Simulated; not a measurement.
# Au(111) / 5.0 Å / 1 layer Ag(111) / 4.5 Å / Au(111): current against voltage

Does scattering inside the middle film matter for Au(111) / 5.0 Å / 1 layer Ag(111) / 4.5 Å / Au(111)?

Method: plane-wave DFT, PBE, PAW files; density and current solved under bias between two reservoirs (Landauer), atoms on ideal sites.

## 1. Set-up

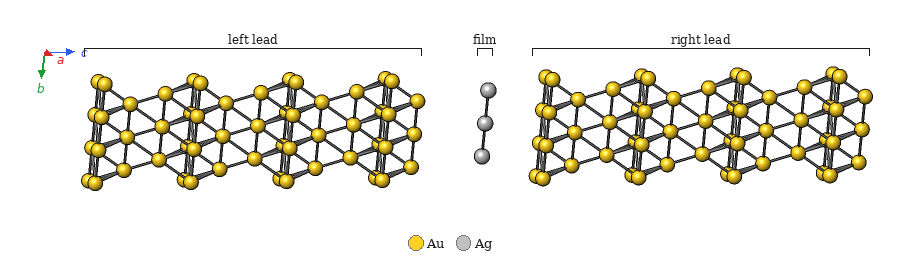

The starting structure, seen from the side, with the c axis across the page (gold yellow, silver light grey). 1×3×1 cells are drawn. Some periodic images of atoms are drawn too.

The cell holds 23 atoms: 22 Au and 1 Ag. Its edges and angles: a = 2.884 Å, b = 2.884 Å, c = 70.592 Å, α = 90.0°, β = 90.0°, γ = 120.0°. It derives from Au and Ag. Regions: left lead, 11 atoms (11 Au); right lead, 11 atoms (11 Au); film, 1 atom (1 Ag). Vacuum lies along c.

## 2. With a voltage probe of 50 meV

The density is solved on a 8×8 mesh with one point along the slab's normal, since vacuum closes the cell; the transmission takes a finer 14×14 mesh, because tunnelling weighs small parts of the zone. The current is taken at 300 K, and the energy step of 0.036 eV resolves that Fermi function; the density is filled with the wider smearing of 0.1 eV, which the coarser mesh needs. The outer part of each lead acts as a reservoir. The middle film gets a voltage probe: a level width of 0.05 eV and a Fermi level of its own, at which no net current enters it.

Input file input.yaml:

```yaml
crystal:
  lattice:
    - [2.8837582304, 0.0, 0.0]
    - [-1.4418791152, 2.4974078859, 0.0]
    - [0.0, 0.0, 70.5915747065]
  atoms:
    - { symbol: Au, position: [0.0, 0.0, 0.0991619755] }
    - { symbol: Au, position: [0.3333333333, 0.6666666667, 0.1325169296] }
    - { symbol: Au, position: [0.6666666667, 0.3333333333, 0.1658718837] }
    - { symbol: Au, position: [0.0, 0.0, 0.1992268378] }
    - { symbol: Au, position: [0.3333333333, 0.6666666667, 0.2325817919] }
    - { symbol: Au, position: [0.6666666667, 0.3333333333, 0.2659367461] }
    - { symbol: Au, position: [0.0, 0.0, 0.2992917002] }
    - { symbol: Au, position: [0.3333333333, 0.6666666667, 0.3326466543] }
    - { symbol: Au, position: [0.6666666667, 0.3333333333, 0.3660016084] }
    - { symbol: Au, position: [0.0, 0.0, 0.3993565625] }
    - { symbol: Au, position: [0.3333333333, 0.6666666667, 0.4327115166] }
    - { symbol: Ag, position: [0.6666666667, 0.3333333333, 0.5035414991] }
    - { symbol: Au, position: [0.0, 0.0, 0.5672884834] }
    - { symbol: Au, position: [0.3333333333, 0.6666666667, 0.6006434375] }
    - { symbol: Au, position: [0.6666666667, 0.3333333333, 0.6339983916] }
    - { symbol: Au, position: [0.0, 0.0, 0.6673533457] }
    - { symbol: Au, position: [0.3333333333, 0.6666666667, 0.7007082998] }
    - { symbol: Au, position: [0.6666666667, 0.3333333333, 0.7340632539] }
    - { symbol: Au, position: [0.0, 0.0, 0.7674182081] }
    - { symbol: Au, position: [0.3333333333, 0.6666666667, 0.8007731622] }
    - { symbol: Au, position: [0.6666666667, 0.3333333333, 0.8341281163] }
    - { symbol: Au, position: [0.0, 0.0, 0.8674830704] }
    - { symbol: Au, position: [0.3333333333, 0.6666666667, 0.9008380245] }
kpoints:
  mp_grid: { grid: [8, 8, 1] }
hamiltonian:
  xc: pbe
scf:
  occupations: { method: fermi_dirac, width: 0.1 }
  max_iter: 80
output:
  current_voltage:
    leads: [[4, 5], [16, 17]]
    bias: [0.5]
    kmesh: [14, 14]
    de: 0.036
    electrode_ends: [10, 12]
    voltage_probe: { sites: [11, 11], broadening: 0.05 }
  write_potential: true
  write_density: true
  volumetric_format: npy
```

Launch:

```bash
$ dft run input.yaml --threads 4 --pin off --max-ram 15360MiB --backend cpu --events-out ev --progress --plain --runs-dir out
```

Numbers of over 12 decimals in the logs are rounded to 6 here.

Log:

```text
Engine: dft, aarch64-unknown-linux-gnu
Pseudopotentials: kind: paw
Pseudopotential: Au, paw, valence charge 19, recommended cutoff 420 eV (normal), Au.paw
Pseudopotential: Ag, paw, valence charge 19, recommended cutoff 420 eV (normal), Ag.paw
Functional definition: PBE
  parameter kappa = 0.804
  parameter beta = 0.066725
  exchange = pbe_x(kappa = kappa, mu = beta*pi^2/3)
  correlation = pbe_c(beta = beta)
Crystal: 23 atoms, lattice volume = 508.395 Å³
Basis set: ecut = 420 eV, 9931 PW (Γ)
Bands: 263, of which v1, the nominal top of the filled ones, is band 219 counted from 1 (218 counted from 0)
Symmetry: 6 space group operations
Space group: P3m1 (ITA 156), of the structure as read, at distance tolerance 8.0e-5 Å
k-points: 10 of 64 (time reversal used)
Non-local potential: Au, projectors of the file, l = 0: 3, l = 1: 2, l = 2: 2, l = 3: 1
Non-local potential: Ag, projectors of the file, l = 0: 3, l = 1: 2, l = 2: 2, l = 3: 1
PAW form: soft (Blöchl's): semilocal exchange-correlation on the pseudo side does not see the compensation charge
PAW one-centre angular grid: Au, 590 points (default); XC on 64 Gauss nodes
PAW one-centre angular grid: Ag, 590 points (default); XC on 64 Gauss nodes
Initial density: superposition of atomic densities (neutral atoms: chi_scale 0, normalization atom), corrected by the library's trained network
Initial wavefunctions: pseudopotential atomic-orbital guess
Functional: x = pbe(κ = 0.804, μ = 0.219515), c = pbe(β = 0.066725)
SCF iter   1: F=—  HF=-296873.421049 eV  |F-HF|=—  |Δ(HF+E_count)|=         —  Δρ=4.48e-3  dr2=1.98e1  ethr=1.77e-3  ⟨swp⟩=5.8  Hψ=9641  notcnv=0  defer=186
preconditioner: auto → LDOS  [metal: Δε(μ)=0.088 eV  Ē_g=10.186 eV  σ=0.100 eV  W_gap=0.21  n_scr=172 (ndim 8)  ℏωp=26.2 eV  f_vac=0.209  D(μ)=9.59/eV (n_scr^D=40)  β→1.0]
SCF iter   2: F=—  HF=-296873.341080 eV  |F-HF|=—  |Δ(HF+E_count)|=   8.00e-2  Δρ=2.40e-3  dr2=2.10e-1  ethr=1.77e-3  ⟨swp⟩=1.3  Hψ=3049  notcnv=0  defer=211
SCF iter   3: F=—  HF=-296873.324125 eV  |F-HF|=—  |Δ(HF+E_count)|=   1.70e-2  Δρ=9.52e-4  dr2=2.54e-2  ethr=4.80e-5  ⟨swp⟩=2.4  Hψ=3866  notcnv=0  defer=220
SCF iter   4: F=—  HF=-296873.321202 eV  |F-HF|=—  |Δ(HF+E_count)|=   2.92e-3  Δρ=2.10e-4  dr2=1.42e-3  ethr=5.82e-6  ⟨swp⟩=2.3  Hψ=3673  notcnv=0  defer=220
SCF iter   5: F=—  HF=-296873.321121 eV  |F-HF|=—  |Δ(HF+E_count)|=   8.12e-5  Δρ=7.63e-5  dr2=1.73e-4  ethr=3.26e-7  ⟨swp⟩=2.3  Hψ=3685  notcnv=0  defer=220
SCF iter   6: F=—  HF=-296873.321107 eV  |F-HF|=—  |Δ(HF+E_count)|=   1.40e-5  Δρ=2.90e-5  dr2=2.21e-5  ethr=3.96e-8  ⟨swp⟩=2.1  Hψ=3399  notcnv=0  defer=220
SCF iter   7: F=—  HF=-296873.321548 eV  |F-HF|=—  |Δ(HF+E_count)|=   4.41e-4  Δρ=8.56e-6  dr2=1.13e-6  ethr=5.05e-9  ⟨swp⟩=2.0  Hψ=3727  notcnv=0  defer=218
SCF iter   8: F=—  HF=-296873.321548 eV  |F-HF|=—  |Δ(HF+E_count)|=   3.27e-8  Δρ=2.79e-6  dr2=1.33e-7  ethr=2.29e-11  ⟨swp⟩=15.3  Hψ=12499  notcnv=0
SCF iter   9: F=-296873.321548 eV  HF=-296873.321548 eV  |F-HF|=4.25e-9  |Δ(HF+E_count)|=   4.37e-9  Δρ=6.86e-7  dr2=7.10e-9  ethr=2.29e-11  ⟨swp⟩=3.5  Hψ=5547  notcnv=0
SCF 1 converged in 9 iterations: F = -296873.321548 eV  dr2 = 7.10e-9
  greatest PAW one-centre occupation: 1.000 electrons in one spin orbital (limit 2), on the Ag atom at site 11 (counted from 0), in its partial waves of l = 0
bias +0 V, iteration  1: dr2 9.62e-2 eV, mean Fermi level 14.6195 eV
bias +0 V, iteration  2: dr2 3.25e-3 eV, mean Fermi level 14.6119 eV
bias +0 V, iteration  3: dr2 3.12e-4 eV, mean Fermi level 14.6171 eV
bias +0 V, iteration  4: dr2 1.60e-5 eV, mean Fermi level 14.6162 eV
bias +0 V, iteration  5: dr2 9.35e-7 eV, mean Fermi level 14.6166 eV
bias +0 V, iteration  6: dr2 9.56e-8 eV, mean Fermi level 14.6167 eV
transmission: 94 of 912 steps passed
transmission: 185 of 912 steps passed
[...]
transmission: 912 of 912 steps passed
bias +0.5 V, iteration  1: dr2 1.27e2 eV, mean Fermi level 14.6457 eV
bias +0.5 V, iteration  2: dr2 1.46e1 eV, mean Fermi level 14.6218 eV
bias +0.5 V, iteration  3: dr2 2.75e-1 eV, mean Fermi level 14.6243 eV
bias +0.5 V, iteration  4: dr2 1.34e-3 eV, mean Fermi level 14.6251 eV
bias +0.5 V, iteration  5: dr2 8.15e-5 eV, mean Fermi level 14.6246 eV
bias +0.5 V, iteration  6: dr2 1.04e-5 eV, mean Fermi level 14.6246 eV
bias +0.5 V, iteration  7: dr2 1.22e-6 eV, mean Fermi level 14.6246 eV
bias +0.5 V, iteration  8: dr2 1.15e-7 eV, mean Fermi level 14.6246 eV
bias +0.5 V, iteration  9: dr2 1.27e-8 eV, mean Fermi level 14.6246 eV
transmission: 101 of 1008 steps passed
transmission: 203 of 1008 steps passed
[...]
transmission: 1008 of 1008 steps passed
bias +0.5 V, iteration  1: dr2 5.28e-3 eV, mean Fermi level 14.6260 eV
bias +0.5 V, iteration  2: dr2 1.94e-3 eV, mean Fermi level 14.6261 eV
bias +0.5 V, iteration  3: dr2 1.27e-4 eV, mean Fermi level 14.6269 eV
bias +0.5 V, iteration  4: dr2 1.49e-6 eV, mean Fermi level 14.6269 eV
bias +0.5 V, iteration  5: dr2 9.25e-8 eV, mean Fermi level 14.6268 eV
transmission: 101 of 1008 steps passed
transmission: 203 of 1008 steps passed
[...]
transmission: 1008 of 1008 steps passed
bias +0.5 V, iteration  1: dr2 1.77e-3 eV, mean Fermi level 14.6260 eV
bias +0.5 V, iteration  2: dr2 2.95e-4 eV, mean Fermi level 14.6258 eV
bias +0.5 V, iteration  3: dr2 9.10e-6 eV, mean Fermi level 14.6256 eV
bias +0.5 V, iteration  4: dr2 2.23e-7 eV, mean Fermi level 14.6256 eV
bias +0.5 V, iteration  5: dr2 2.41e-8 eV, mean Fermi level 14.6256 eV
transmission: 101 of 1008 steps passed
transmission: 203 of 1008 steps passed
[...]
transmission: 1008 of 1008 steps passed
WARN: The output density's exchange-correlation potential varies sharply where the density is thin. Do not read a vacuum level from v_tot or v_xc, or from such a field of the output density. On a cell that repeats whose density bears no net charge and no dipole along the vacuum's axis use v_es (v_loc + v_h of the components); under efield.dipole_correction with no amplitude use v_es + v_field, which holds any externa [...]
SCF converged after 9 iterations
Free energy (F): -296873.321548 eV
Harris-Foulkes:  -296873.321548 eV  (|F-HF|=4.25e-9)
Internal energy: -296873.027176 eV  (E = F + TS)
E sigma→0 (E₀):  -296873.174362 eV
Entropy (-TS):   -0.294372 eV (-12.799 meV/atom)
Fermi energy:    14.606611 eV
--- Per-component energies (eV) ---
  E_band       = -7311.575113
  E_kinetic    = 13839.149299
  E_local      = -614446.048485  (includes V_loc(G=0)·N_el)
  E_nonlocal   = 1714.604820
  E_hartree    = 303119.793834
  E_xc         = -5201.402907
  E_vxc        = -6290.346531  (∫ρ·V_xc dr)
  E_paw        = -217451.687361  (= ΣΔE_a)
  E_vpaw       = -8368.506415  (= ΣTr[D̂ρ^β])
  E_aug_tail   = 0.032976  (compensation charges beyond the density's cutoff)
  E_ewald      = 221552.530648
  E_smearing   = -0.294372  (= −TS)
  E_closure    = 0.000000  (closes the sum)
  Σ components = -296873.321548   (vs F -296873.321548, Δ=0.00e0)
--- Band table (eV; the first three rows and the last of 10) ---
  k-point 0: bands = [... 215 lower, 12.4005, 12.4013, 12.4013, 12.5477, 12.5477, 12.5484, 12.5484, 12.6246, ... 40 higher]
  k-point 1: bands = [... 215 lower, 12.4204, 12.4212, 12.4345, 12.5723, 12.5729, 12.6544, 12.6548, 12.8868, ... 40 higher]
  k-point 2: bands = [... 215 lower, 12.6201, 12.6207, 12.7160, 12.7163, 12.8298, 13.2350, 13.2592, 13.9619, ... 40 higher]
  k-point 9: bands = [... 215 lower, 16.9769, 16.9776, 17.0499, 17.0508, 17.3952, 17.3965, 17.4862, 17.4880, ... 40 higher]
--- Current–voltage curve ---
  leads      : [4, 5] from 7.00 to 30.55 and [16, 17] from 40.05 to 63.59 Å, reservoirs outside 21.98 and 48.61
  electrodes : end at 30.55 and 40.05 Å
  density    : 278 bands, filled at a thermal energy of 1.000e-1 eV; current at 300 K
  bias (V)   current (A)   every other point   every other energy   edges, levels   drop (V)   electrons moved   misfit (meV)   iterations
        +0      0.0000e0            0.0000e0             0.0000e0        0.0000e0     +0.000            0.00e0           47.5   6
      +0.5     2.2605e-7           2.0919e-7            2.2616e-7      3.5558e-16     +0.494           6.32e-3           48.1   19
  At 0 V the conductance is 3.7940e-7 S, 5.2681e12 S/m².
```

The job ended after 8.2 min (4 threads of Arm Neoverse V1, shared host; peak memory 3.4 GiB).

This step gave:

* free energy: -296873.3215 eV
* energy at zero smearing: -296873.1744 eV
* Fermi energy: 14.61 eV
* conductance at 0 V: 5.27e12 S/m²
* conductance at 0 V per cell: 0.004897 G₀
* current at 0.5 V: 2.26e-7 A
* voltage drop at 0.5 V: 0.4940 V
* cell area: 7.202 Å²
* I/V at the lowest positive bias, per cell: 0.005835 G₀

Cell area 7.202 Å². The current through one cell, I by bias:

| bias (V) | current through one cell, I (nA) |
| --- | --- |
| 0.000 | 0 |
| 0.500 | 226 |

Curves for up to five of the biases; the window between the two Fermi levels is ±V/2. Transmission per spin, zone mean against energy, zero at the mean Fermi level; read off at these points:

| energy (eV) | 0 V | 0.5 V |
| --- | --- | --- |
| -0.540 | - | 0.00369 |
| -0.468 | - | 0.00348 |
| -0.396 | - | 0.00372 |
| -0.360 | - | 0.00480 |
| -0.288 | 0.00422 | 0.00565 |
| -0.216 | 0.00615 | 0.00357 |
| -0.180 | 0.00669 | 0.00311 |
| -0.144 | 0.00547 | 0.00287 |
| -0.108 | 0.00428 | 0.00276 |
| -0.036 | 0.00321 | 0.00275 |
| 0.000 | 0.00303 | 0.00282 |
| 0.036 | 0.00296 | 0.00293 |
| 0.108 | 0.00301 | 0.00330 |
| 0.144 | 0.00311 | 0.00359 |
| 0.216 | 0.00345 | 0.00460 |
| 0.288 | 0.00408 | 0.00716 |
| 0.360 | - | 0.0133 |
| 0.396 | - | 0.0157 |
| 0.468 | - | 0.0126 |
| 0.540 | - | 0.00972 |

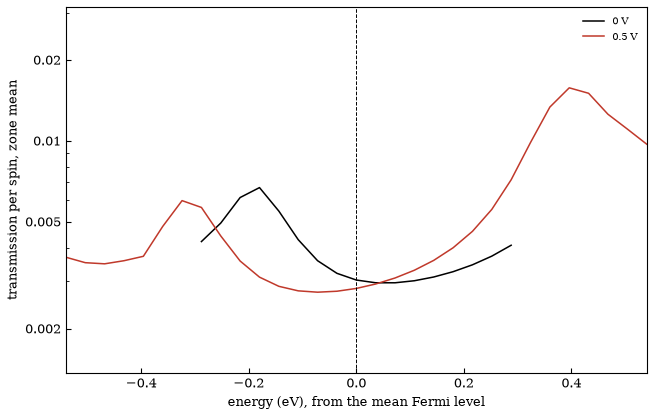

Transmission per spin, zone mean, plotted against energy.

Table of open channels of the leads at 0 V, zone mean by energy, zero at the Fermi level:

| energy (eV) | channels left | channels right |
| --- | --- | --- |
| -0.288 | 0.781 | 0.781 |
| -0.252 | 0.842 | 0.842 |
| -0.216 | 0.842 | 0.842 |
| -0.180 | 0.842 | 0.842 |
| -0.144 | 0.811 | 0.811 |
| -0.108 | 0.811 | 0.811 |
| -0.072 | 0.811 | 0.811 |
| -0.036 | 0.811 | 0.811 |
| 0.000 | 0.811 | 0.811 |
| 0.036 | 0.811 | 0.811 |
| 0.072 | 0.811 | 0.811 |
| 0.108 | 0.811 | 0.811 |
| 0.144 | 0.811 | 0.811 |
| 0.180 | 0.811 | 0.811 |
| 0.216 | 0.811 | 0.811 |
| 0.252 | 0.811 | 0.811 |
| 0.288 | 0.811 | 0.811 |

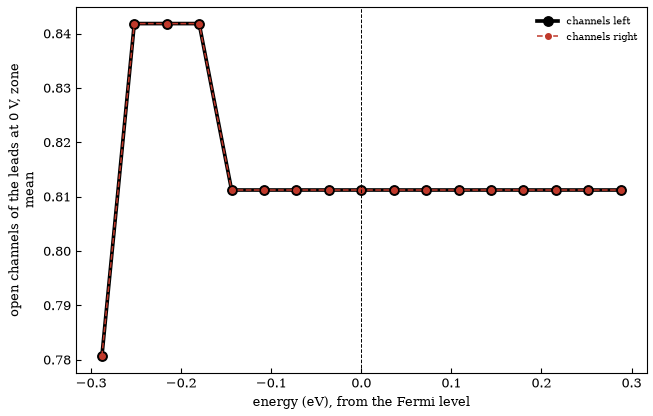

Open channels of the leads at 0 V, zone mean, plotted against energy.

Hartree potential energy less that at 0 V, planar mean, 0.5 V against z:

| z (Å) | Hartree potential energy less that at 0 V, planar mean, 0.5 V (eV) |
| --- | --- |
| 0 | 0.0051 |
| 5 | 0.229 |
| 10 | 0.258 |
| 15 | 0.257 |
| 20 | 0.255 |
| 25 | 0.256 |
| 30 | 0.250 |
| 35 | -0.133 |
| 40 | -0.237 |
| 45 | -0.239 |
| 50 | -0.238 |
| 55 | -0.239 |
| 60 | -0.240 |
| 65 | -0.232 |
| 70 | -0.0219 |

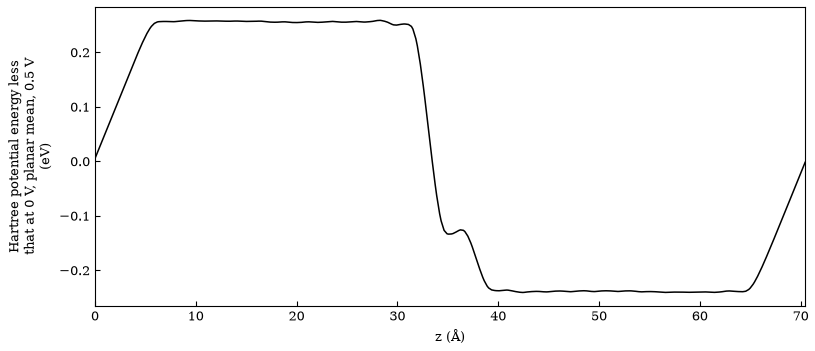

Hartree potential energy less that at 0 V, planar mean, 0.5 V, plotted against z.

The biased cycles converged, and the potential of a lead differs from one period to the next by at most 48 meV, within some hundredths of an eV as wanted.

By hand: at 0.5 V the transmission averages 0.00324 per spin between −V/2 and V/2, so I ≈ G0 T V = 7.748×10⁻⁵ S × 0.00324 × 0.5 V = 1.3e-7 A, against 2.3e-7 A from the program's sum. The listed transmission is the coherent part alone; the rest of the current passes by way of the voltage probe.

(Part 1 of 2 ends here.)

[Logs are printed without paths, hosts, clocks, repeated set-up lines and the standing remarks that a program may print on its own settings, such as how far it seeks lower states.]

[Hosts, paths, dates, database ids (printed as entryN), source tags and the programs' standing remarks are cut or masked in the printed files.]
